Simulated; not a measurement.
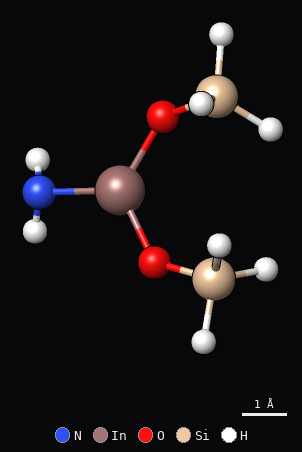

Starting structure of InSi₂NH₈O₂. The picture is a ball-and-stick view, seen at a tilt.

The start comes from GFN2-xTB.

Computed with RKS PBE0-D4/def2-TZVP.

Input
```yaml
crystal:
  periodic: [false, false, false]
  atoms:
    - {symbol: N, position_ang: [-3.228330, 0.498560, 0.751140]}
    - {symbol: In, position_ang: [-1.258670, 0.242760, 0.233490]}
    - {symbol: O, position_ang: [-0.683830, -1.370580, -0.716550]}
    - {symbol: Si, position_ang: [0.724290, -1.960410, -1.251410]}
    - {symbol: O, position_ang: [0.129560, 1.515070, 0.778880]}
    - {symbol: Si, position_ang: [1.742980, 1.468630, 0.880810]}
    - {symbol: H, position_ang: [-3.808780, 0.083640, 0.026830]}
    - {symbol: H, position_ang: [-3.437410, 1.493290, 0.777700]}
    - {symbol: H, position_ang: [1.704620, -2.101340, -0.163380]}
    - {symbol: H, position_ang: [1.278240, -1.102210, -2.314020]}
    - {symbol: H, position_ang: [0.282750, -3.255160, -1.778270]}
    - {symbol: H, position_ang: [2.184760, 0.424170, 1.820940]}
    - {symbol: H, position_ang: [2.010040, 2.817520, 1.390220]}
    - {symbol: H, position_ang: [2.359780, 1.246060, -0.436380]}
basis:
  gaussian: {orbitals: def2-TZVP}
hamiltonian: {xc: pbe0, dispersion: d4}
relax: {f_tol: 0.005, max_steps: 150}
```

Launched with:
```bash
dft run in.yaml --threads 4 --pin off --events-out ev --progress --plain --max-ram 11315MiB
```

Predict the outcome.

The atom that moves furthest after the best rigid fit is O5 (0.31 Å). Largest moves by element: O 0.31 Å, H 0.25 Å, N 0.10 Å, In 0.08 Å, Si 0.07 Å. Near-neighbour distances that change, for instance: N1–In2 2.053 → 1.996 Å, Si4–H10 1.474 → 1.490 Å, O3–Si4 1.618 → 1.630 Å, In2–O3 1.959 → 1.969 Å. Bond angles that change, for instance: O3–Si4–H11 100.3° → 109.0°, In2–N1–H7 108.5° → 115.0°, H9–Si4–H11 112.4° → 108.5°. Among other motions, groups turn about O5–Si6 by about 30°, O3–Si4 by about 20°. The energy falls by 19.4 kJ/mol in 12 geometry steps. The largest force component goes from 0.97 to 0.0041 eV/Å.

Final geometry:

```xyz
14

N    -3.2631    0.5292    0.6620
In   -1.3351    0.2546    0.2225
O    -0.7128   -1.2481   -0.8876
Si    0.7092   -1.9310   -1.2971
O     0.0959    1.3365    1.0348
Si    1.7198    1.4368    0.9401
H    -3.9124    0.1878   -0.0329
H    -3.5132    1.4744    0.9172
H     1.6858   -1.8817   -0.1697
H     1.3234   -1.2395   -2.4652
H     0.4771   -3.3557   -1.6573
H     2.3753    0.5088    1.9033
H     2.1403    2.8281    1.2590
H     2.2099    1.0998   -0.4290
```

After the run, drawn alike:

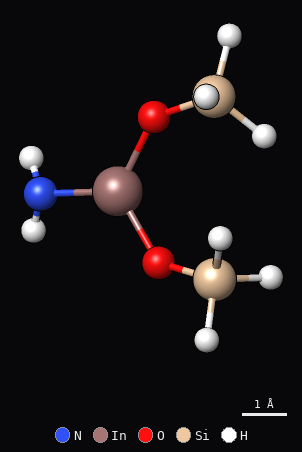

Cost: the PBE0-D4/def2-TZVP relaxation behind this (14 atoms in its input) took 1.9 min on 4 threads of Arm Neoverse V2. The host was shared, and the program was a development build.
